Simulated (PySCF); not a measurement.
**Run report: C₄H₈N₂SSi, excited-state calculation**

- system: C₄H₈N₂SSi, SMILES CS[SiH2]n1ccnc1
- method: TDDFT PBE0/def2-SVPD, vertical, gas phase, core orbitals frozen in the response (PySCF 2.14.0)

The geometry comes from this level: GFN2-xTB.

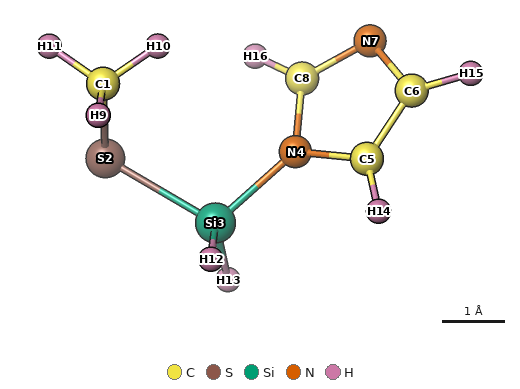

*The input geometry (ball-and-stick view, seen on its broad side; atoms are numbered from 1 in the order of the input).*

Bond lengths as drawn: C–C 1.36 Å, C–H 1.07 to 1.09 Å, C–N 1.29 to 1.38 Å, C–S 1.83 Å, H–Si 1.45 to 1.46 Å, N–Si 1.75 Å and S–Si 2.13 Å.

### Key numbers

```json
{"quantity": "outcome", "value": "converged"}
{"quantity": "total energy", "value": "−953.505715 hartree"}
{"quantity": "HOMO", "value": "−6.88 eV"}
{"quantity": "LUMO", "value": "−0.18 eV"}
{"quantity": "dipole moment", "value": "3.09 D"}
{"quantity": "mean polarisability", "value": "102.71 a.u."}
{"quantity": "lowest singlet excitation", "value": "5.73 eV"}
{"quantity": "hardware", "value": "1 CPU thread, shared host"}
{"quantity": "wall time", "value": "48 s"}
{"quantity": "peak memory", "value": "0.97 GiB"}
```

### The input
```
{"job": {"kind": "uv", "xc": "PBE0", "basis": "def2-SVPD", "nstates": 6, "ntriplets": 2}, "charge": 0, "multiplicity": 1}
C      2.506360     0.289919     0.589373
S      1.956119    -1.435999     0.816393
Si     0.341400    -1.531535    -0.577076
N     -0.794924    -0.262575    -0.175987
C     -1.674533     0.359984    -1.032309
C     -2.380711     1.254093    -0.293714
N     -1.968298     1.205118     1.006824
C     -1.041150     0.304050     1.045648
H      2.858197     0.429728    -0.428058
H      1.689081     0.969936     0.810987
H      3.320533     0.447911     1.288409
H      0.809879    -1.229634    -1.925031
H     -0.263423    -2.837811    -0.393009
H     -1.705337     0.106335    -2.071498
H     -3.153355     1.930115    -0.599772
H     -0.507437     0.009308     1.927410
```

The first line tells a small driver script what to run in PySCF; the rest is the geometry in Å.

Launch command:
```bash
OMP_NUM_THREADS=1 python <driver script> task.json out
```

### Output
```
coarse grid: 14680 points
cycle   1  E = -953.3555865254  dE =  1.230e+00  |g| = 4.040e-01  |ddm| = 6.646e+00
cycle   2  E = -953.2942164290  dE =  6.137e-02  |g| = 6.524e-01  |ddm| = 3.057e+00
cycle   3  E = -953.3997316555  dE = -1.055e-01  |g| = 1.146e-01  |ddm| = 2.214e+00
cycle   4  E = -953.4023089641  dE = -2.577e-03  |g| = 4.589e-02  |ddm| = 2.080e-01
cycle   5  E = -953.4027665862  dE = -4.576e-04  |g| = 1.106e-02  |ddm| = 7.874e-02
cycle   6  E = -953.4027925854  dE = -2.600e-05  |g| = 4.025e-03  |ddm| = 2.506e-02
cycle   7  E = -953.4027965821  dE = -3.997e-06  |g| = 7.232e-04  |ddm| = 7.959e-03
final grid: 133464 points
cycle   8  E = -953.5056945337  dE = -4.033e-05  |g| = 8.782e-03  |ddm| = 1.515e-01
cycle   9  E = -953.5056825349  dE =  1.200e-05  |g| = 1.115e-02  |ddm| = 4.374e-02
cycle  10  E = -953.5057145821  dE = -3.205e-05  |g| = 9.176e-04  |ddm| = 2.442e-02
cycle  11  E = -953.5057147820  dE = -1.999e-07  |g| = 2.724e-04  |ddm| = 1.926e-03
cycle  12  E = -953.5057147961  dE = -1.411e-08  |g| = 1.000e-04  |ddm| = 5.657e-04
cycle  13  E = -953.5057147981  dE = -1.998e-09  |g| = 5.466e-05  |ddm| = 2.745e-04
cycle  14  E = -953.5057147988  dE = -6.921e-10  |g| = 1.098e-05  |ddm| = 1.433e-04
```

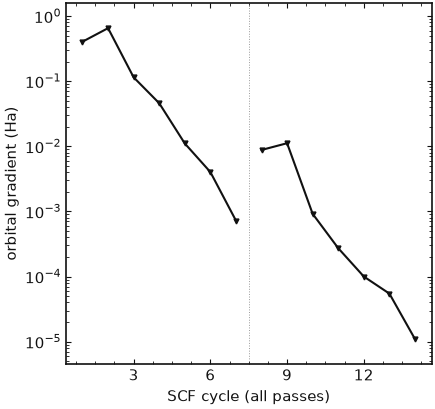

*Convergence of the self-consistent field: orbital gradient against the SCF cycle. The dotted line marks the change from a coarse to the final integration grid.*

The first 7 cycles use a coarse grid, the final grid takes over at cycle 8, and the field converges after 14 cycles in all.

```
converged SCF energy = -953.5057147988

Static polarisability (au): isotropic 102.714, principal 84.054 102.108 121.978

Singlet excitations
state   eV       nm        f      main configurations
  1   5.7312    216.3   0.00509   H->L 0.92
  2   5.8313    212.6   0.00277   H-1->L+1 0.77, H-1->L 0.12
  3   5.8879    210.6   0.00152   H->L+1 0.90
  4   5.9831    207.2   0.01025   H-1->L 0.81, H-1->L+1 0.12
  5   6.2123    199.6   0.00352   H-2->L 0.46, H-2->L+2 0.25, H-1->L+2 0.19
  6   6.2941    197.0   0.04152   H->L+2 0.51, H->L+3 0.36

Triplet excitations (Tamm-Dancoff, eV): 4.3510 5.3978
```

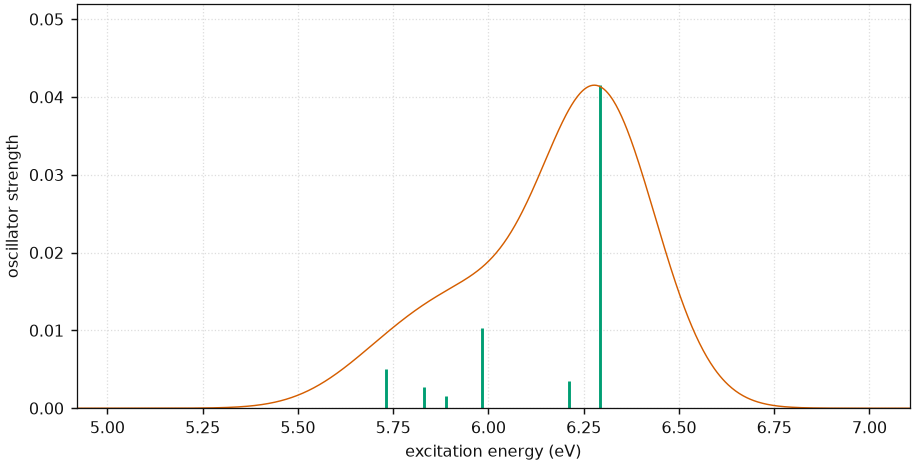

*Computed excitations as sticks (degenerate states added up, dark ones marked on the axis), with a Gaussian envelope of 0.35 eV full width at half maximum, scaled to the tallest.*

Of the 6 states the lowest lies at 5.73 eV (f = 0.005); the strongest line is at 6.29 eV, or 197 nm (f = 0.042).

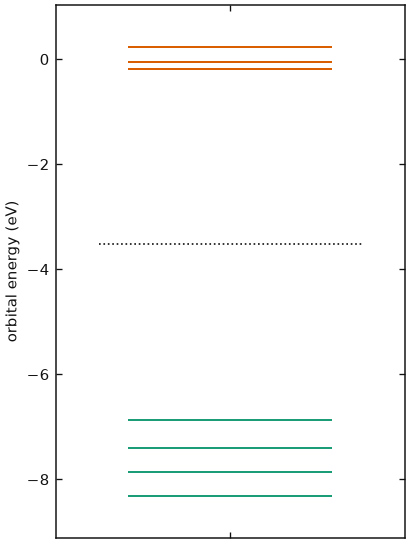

*Orbital energies near the frontier; the dotted line parts filled from empty levels, and levels within 0.02 eV of each other stand side by side.*

Highest filled −6.88 eV, lowest empty −0.18 eV, 6.70 eV apart.

Hardware: one thread of Arm Neoverse V1. The machine was shared with other jobs.
